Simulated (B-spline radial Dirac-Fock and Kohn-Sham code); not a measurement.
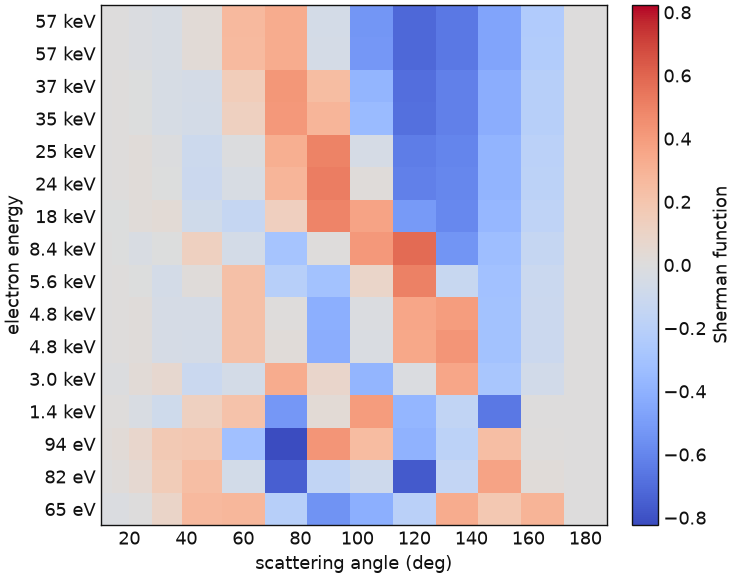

A map of the Sherman function for elastic electron scattering over angle and energy (one row an energy, not to scale). The figure is for neutral moscovium. Method: Dirac partial waves in the static Dirac–Fock field with Furness–McCarthy exchange, no polarisation or absorption (computed with a B-spline radial code).

Where on the map is the spin polarisation largest?

The largest polarisation on this grid is S = −0.82 at 93.7 eV and 75°. At the highest energy, 57.2 keV, the extreme is −0.72 near 120°. The model is rough under about 200 eV.
